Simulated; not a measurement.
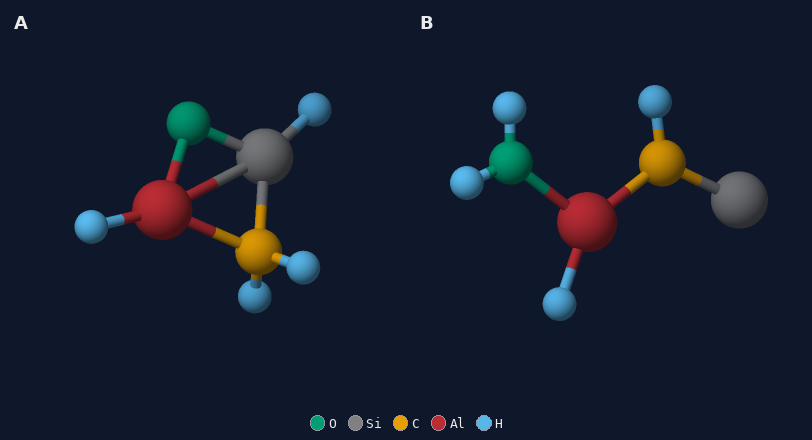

2 stationary structures of one formula. State: charge +1, singlet. Geometries: PBE0-D4/def2-TZVP. Electronic energies: PBE0-D4/def2-TZVP, without zero-point energy. No frequency run is at hand to confirm each as a minimum. Each is one conformer, not always the lowest.

Which structure is the most stable?

A is lowest (Cs); B lies 46.5 kcal/mol above it (Cs).

Of two timed runs behind this (PBE0-D4/def2-TZVP), the shorter needed 15 s of wall time and the longer 24 s, on 2 threads of Intel Xeon 6975P-C. Shared hosts; development build.
